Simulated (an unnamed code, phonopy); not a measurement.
## TcSn (hypothetical): zero-point energy against volume, fitted and tested on a withheld row

System: TcSn (hypothetical), 1 Sn and 1 Tc in the cell, space group Pm-3m. From the study “TcSn (hypothetical, Pm-3m): phonons against volume”.

Method: DFT PBEsol, scalar-relativistic, plane waves, PAW (unnamed code). Settings shared by all rows: cutoff 500 eV.

Computed values, one withheld:

| volume (Å³/atom) | zero-point energy (meV/atom) |
| --- | --- |
| 16.21 | 28.212 |
| 16.461 | 27.128 |
| 16.712 | 26.065 |
| 16.962 | 25.051 |
| 17.213 | 24.101 |
| 17.547 | ? |

**Question.** Choose a law, fit it, and give the withheld zero-point energy (volume = 17.547 Å³/atom).

**Law.** The zero-point energy is half the sum of ħω, so with a mean Grüneisen parameter its logarithm is a straight line in u = ln(V/16.962). In symbols, ln E_zp = c0 + c1 u, with zero-point energy in meV/atom.

**Fit.** Least squares on 5 rows: the means are -0.0150978 for u and 3.26082 for ln E_zp; the sums about the means are Sxx = 0.00225181 and Sxy = -0.00591977. So c1 = Sxy/Sxx = -2.62889 and c0 = 3.26082 − c1 × (-0.0150978) = 3.22113.

| volume (Å³/atom) | u | ln E_zp | computed | fit | computed − fit |
| --- | --- | --- | --- | --- | --- |
| 16.21 | -0.045347 | 3.3397 | 28.212 | 28.2288 | -0.0168 |
| 16.461 | -0.029982 | 3.3006 | 27.128 | 27.1113 | 0.0167 |
| 16.712 | -0.014849 | 3.2606 | 26.065 | 26.0539 | 0.0111 |
| 16.962 | 0 | 3.2209 | 25.051 | 25.0564 | -0.0054 |
| 17.213 | 0.014689 | 3.1823 | 24.101 | 24.1073 | -0.0063 |

The slope gives a mean γ = −c1 = 2.63, weighted by frequency.

**Prediction.** At volume = 17.547 Å³/atom, u = 0.033907, the fit gives ln E_zp = 3.1320, so the law predicts 22.9196 meV/atom. The computed value is 22.928 meV/atom, 0.0084 above the prediction (under 0.1 % of it). The row lies beyond the fitted rows, so this is an extrapolation.

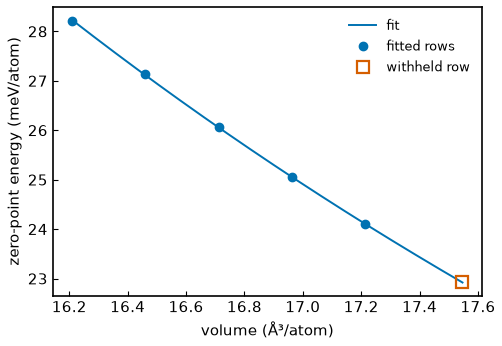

The rows, the fitted law and the withheld row.

Wall times in the study that this comes from, which may hold more runs than are used here (unnamed code, PBEsol, TcSn, 2 atoms, cutoff 500 eV), all on 4 threads of Arm Neoverse V2, shared host:

| run | k-mesh | q-mesh | runs | wall time |
| --- | --- | --- | --- | --- |
| SCF | 6×6×6 | – | 1 | 0.39 s |
| cell relaxation | 6×6×6 | – | 1 | 2.1 s |
| cell relaxation | 14×14×14 | – | 1 | 4.7 s |
| cell relaxation | 16×16×16 | – | 1 | 5.7 s |
| DFPT phonons | 16×16×16 | 4×4×4 | 6 | 9.1 to 9.6 min each |
| SCF | 16×16×16 | – | 5 | 1.5 to 1.6 s each |

[Hosts, paths, dates, database ids (printed as entryN), source tags and the programs' standing remarks are cut or masked in the printed files.]

[A step with changed settings may run another functional than the one named; its input shows which.]
